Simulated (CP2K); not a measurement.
**SiHSCl2 (SMILES [S][SiH](Cl)Cl): a chain of runs**

We compute a structure relaxation (AM1), then a short trajectory (AM1) of SiHSCl2. 

The results are computed with CP2K 2026.2.

6 further runs of the same task are left out: 2 that didn't finish, 4 set aside as unsound or not needed.

### 1 The structure to begin with

SiHSCl2: 5 atoms, total charge 0, spin state doublet. SMILES: `[S][SiH](Cl)Cl`. The coordinates come from a GFN2-xTB relaxation. The run starts from this shape.

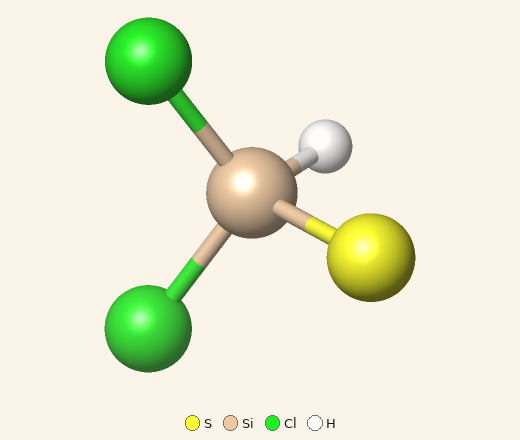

Viewed from a chosen angle; sulfur yellow, silicon light orange, chlorine green, hydrogen white.

### 2 A structure relaxation at AM1 (run 1)

molecule.inp

```
&GLOBAL
  PROJECT_NAME molecule
  RUN_TYPE GEO_OPT
  PRINT_LEVEL LOW
&END
&MOTION
  &GEO_OPT
    OPTIMIZER LBFGS
    MAX_ITER 100
    MAX_FORCE 4.5E-04
    RMS_FORCE 3.0E-04
  &END
  ! extra output
  &PRINT
    &TRAJECTORY
      &EACH
        GEO_OPT 1
      &END
    &END
    &FORCES ON
      &EACH
        GEO_OPT 1
      &END
    &END
    &RESTART OFF
    &END
    &RESTART_HISTORY OFF
    &END
  &END
&END
&FORCE_EVAL
  METHOD Quickstep
  &DFT
    MULTIPLICITY 2
    UNRESTRICTED_KOHN_SHAM T
    &QS
      METHOD AM1
      EPS_DEFAULT 1.0E-10
      &SE
        &COULOMB
          CUTOFF [angstrom] 50
          RC_RANGE [angstrom] 0
        &END
        &EXCHANGE
          CUTOFF [angstrom] 50
          RC_RANGE [angstrom] 0
        &END
      &END
    &END
    ! no periodic images
    &POISSON
      PERIODIC NONE
      POISSON_SOLVER ANALYTIC
    &END
    &SCF
      SCF_GUESS ATOMIC
      EPS_SCF 1.0E-06
      MAX_SCF 100
      ADDED_MOS 2
      &DIAGONALIZATION
        ALGORITHM STANDARD
      &END
      &MIXING
        METHOD DIRECT_P_MIXING
        ALPHA 0.4
      &END
    &END
    &PRINT
      &MOMENTS
        PERIODIC F
        REFERENCE COM
        MAX_MOMENT 1
      &END
      &MULLIKEN OFF
      &END
      &HIRSHFELD OFF
      &END
    &END
  &END
  &SUBSYS
    &CELL
      ABC 12.9 13.1 12.6
      PERIODIC NONE
    &END
    &COORD
      S      7.897625     5.665355     7.544150
      Si     6.049735     6.171745     6.614700
      Cl     6.085865     8.105245     6.058150
      Cl     5.762125     4.994755     5.007990
      H      5.002375     5.950825     7.592010
    &END
  &END
&END
```

On the command line:

```sh
$ OMP_NUM_THREADS=1 cp2k.psmp -i molecule.inp > molecule.out 2>&1
```

The program printed:

```text
CP2K| version string:                                       CP2K version 2026.2
[...]
 GLOBAL| Method name                                                        CP2K
[...]
 GLOBAL| Run type                                                        GEO_OPT
[...]
                             - Atoms:                                          5
[...]
                             - Spherical basis functions:                     17
[...]
 Number of electrons:                                                         13
[...]
     1 P_Mix/Diag. 0.40E+00    0.0     0.33573571       -35.8429180093 -3.58E+01
[...]
  *** SCF run converged in    26 steps ***
[...]
 ENERGY| Total FORCE_EVAL ( QS ) energy [hartree]            -38.248560769776958
[...]
 OPT| Step number                                                              1
[...]
 OPT| Total energy [hartree]                                      -38.2548125855
[...]
 OPT| Step number                                                              9
[...]
 OPT| Total energy [hartree]                                      -38.2555809230
[...]
 OPT| Step number                                                             10
[...]
 OPT| Total energy [hartree]                                      -38.2555815145
[...]
 ***                    GEOMETRY OPTIMIZATION COMPLETED                      ***
[...]
    10 DIIS/Diag.  0.17E-06    0.0     0.00000042       -38.2555815145 -4.23E-12
  *** SCF run converged in    10 steps ***
  Core-core repulsion energy [eV]:                           1127.12496945949101
  Core Hamiltonian energy [eV]:                             -1704.84682028541351
  Two-electron integral energy [eV]:                         -926.53092484442016
  Electronic energy [eV]:                                   -2168.11228270762331
  Total energy [eV]:                                        -1040.98731324813275
  Atomic reference energy [eV]:                              1038.88044212414161
  Heat of formation [kcal/mol]:                               -48.58560617987070
[...]
 SE_DIPOLE| Moment [Debye]          1.12700192       0.09199206      -0.61966902
 SE_DIPOLE| Derivative [a.u.]       0.00000000       0.00000000       0.00000000
 ENERGY| Total FORCE_EVAL ( QS ) energy [hartree]            -38.255581514547551
[...]
```

Wall time 0.72 s (1 thread of Arm Neoverse V1, shared host).

Steps, from the record of the run:

```csv
step,energy from the first frame kept (eV),largest force (eV/Å)
1,0.0000,0.2575
2,-0.0095,0.1640
3,-0.0122,0.1360
4,-0.0156,0.1407
5,-0.0197,0.0909
6,-0.0205,0.0382
7,-0.0208,0.0210
8,-0.0209,0.0349
9,-0.0209,0.0217
10,-0.0209,0.0004
11,-0.0209,0.0004
```

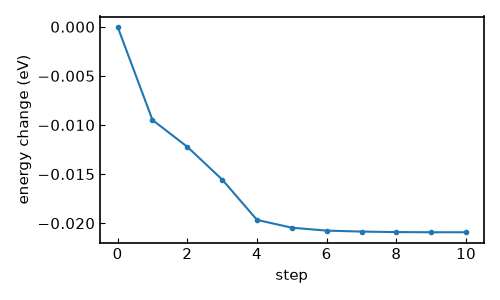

Energy along the run.

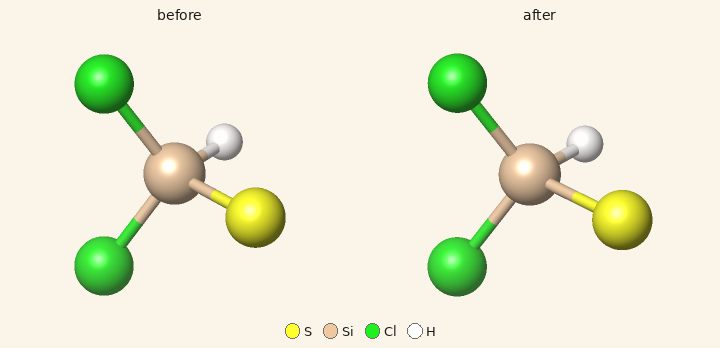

Before and after, at one scale.

After the run. Bond lengths: S1–Si2 2.294 Å, Si2–Cl3 2.043 Å, Si2–Cl4 2.043 Å, Si2–H5 1.466 Å. Angles: S1–Si2–Cl3 112.0°, S1–Si2–Cl4 112.0°, Cl3–Si2–Cl4 109.1°, S1–Si2–H5 100.8°, Cl3–Si2–H5 111.5°, Cl4–Si2–H5 111.5°.

### 3 Molecular dynamics at AM1 (LANGEVIN dynamics) (run 2)

gas.inp

```
&GLOBAL
   PROJECT gas
   RUN_TYPE MD
   PRINT_LEVEL LOW
   SEED 3882
&END GLOBAL

&MOTION
   &MD
      ENSEMBLE LANGEVIN
      STEPS 30
      TIMESTEP 0.25
      TEMPERATURE 300
      &LANGEVIN
         GAMMA 0.01
      &END LANGEVIN
   &END MD
   &PRINT
      &TRAJECTORY
         &EACH
            MD 1
         &END EACH
      &END TRAJECTORY
      &FORCES ON
         &EACH
            MD 1
         &END EACH
      &END FORCES
      &RESTART OFF
      &END RESTART
      &RESTART_HISTORY OFF
      &END RESTART_HISTORY
   &END PRINT
&END MOTION

&FORCE_EVAL
   METHOD Quickstep
   &DFT
      MULTIPLICITY 2
      SPIN_POLARIZED T
      &QS
         METHOD AM1
         EPS_DEFAULT 1.0E-10
         &SE
            &COULOMB
               CUTOFF [angstrom] 50
               RC_RANGE [angstrom] 0
            &END COULOMB
            &EXCHANGE
               CUTOFF [angstrom] 50
               RC_RANGE [angstrom] 0
            &END EXCHANGE
         &END SE
      &END QS
      &POISSON
         PERIODIC NONE
         POISSON_SOLVER ANALYTIC
      &END POISSON
      &SCF
         SCF_GUESS ATOMIC
         EPS_SCF 1.0E-06
         MAX_SCF 100
         ADDED_MOS 2
         &DIAGONALIZATION
            ALGORITHM STANDARD
         &END DIAGONALIZATION
         &MIXING
            METHOD DIRECT_P_MIXING
            ALPHA 0.4
         &END MIXING
      &END SCF
      &PRINT
         &MOMENTS
            PERIODIC F
            REFERENCE COM
            MAX_MOMENT 1
         &END MOMENTS
         &MULLIKEN OFF
         &END MULLIKEN
         &HIRSHFELD OFF
         &END HIRSHFELD
      &END PRINT
   &END DFT
   ! atoms, cell and kinds
   &SUBSYS
      &CELL
         ABC 12.9 13.1 12.7
         PERIODIC NONE
      &END CELL
      &COORD
         S      7.913346     5.588267     7.715418
         Si     5.979116     6.159108     6.621218
         Cl     5.977560     8.119237     6.044245
         Cl     5.650752     4.980763     4.984581
         H      4.986654     5.908285     7.670198
      &END COORD
   &END SUBSYS
&END FORCE_EVAL
```

On the command line:

```sh
$ OMP_NUM_THREADS=1 cp2k.psmp -i gas.inp > gas.out 2>&1
```

The program printed:

```text
CP2K| version string:                                       CP2K version 2026.2
 CP2K| Input file name                                                   gas.inp

[... 159 lines left out ...]
  Heat of formation [kcal/mol]:                               -48.58560617513999
[... 41 lines left out ...]
  Step     Update method      Time    Convergence         Total energy    Change
[... 34 lines left out ...]
 SE_DIPOLE| Moment [a.u.]           0.44156195       0.03463733      -0.24718414
[... 72 lines left out ...]
  Total energy [eV]:                                        -1040.98698275709694
[... 7 lines left out ...]
 SE_DIPOLE| Derivative [a.u.]      -0.00015572      -0.00012961      -0.00008187
[... 159 lines left out ...]
 *  \___/     SCF run NOT converged. To continue the calculation regardless,   *
 *    |             please set the keyword IGNORE_CONVERGENCE_FAILURE.         *
[... 5 lines left out ...]
 ===== Routine Calling Stack =====

            6 scf_env_do_scf
            5 qs_energies
            4 qs_forces
            3 velocity_verlet
            2 qs_mol_dyn_low
            1 CP2K

Program received signal SIGABRT: Process abort signal.

Backtrace for this error:
#0  0x4f0c1902f957 in ???
#1  0x4f0c398e4cac in __pthread_kill_implementation
#2  0x4f0c3988bfb7 in raise
#3  0x4f0c39875d37 in abort
#4  0x4f0c19702d83 in ???
#5  0x4f0c19704297 in ???
#6  0x4f0c1a5d99ab in ???
#7  0x4f0c1a5e3c7b in ???
#8  0x4f0c1a45555b in ???
#9  0x4f0c192e4d13 in ???
#10  0x4f0c190da0cf in ???
#11  0x4f0c1b916297 in ???
#12  0x4f0c1acc28db in ???
#13  0x4f0c1ac0177f in ???
#14  0x4f0c1ac027c7 in ???
#15  0x4f0c199b6f83 in ???
#16  0x4f0c199b9d0b in ???
#17  0x4f0c190d0db3 in ???
#18  0x4f0c190cef13 in ???
#19  0x4f0c39876573 in __libc_start_call_main
#20  0x4f0c39876657 in __libc_start_main_impl
#21  0x4f0c190cf06f in ???
#22  0xffffffffffffffff in ???
```

It took 0.58 s on 1 thread of Arm Neoverse V1, shared host.

The run stopped without converging.

### 4 Results

```
                           quantity                      value
run 1, AM1: total energy at the end               -38.25558 Eh
          run 1, AM1: dipole moment                     1.29 D
      run 1, AM1: heat of formation             -48.6 kcal/mol
                         run 2, AM1  no result (not converged)
```

The optimisation (run 1, AM1) took 10 steps. 1 of the 2 runs did not end normally.
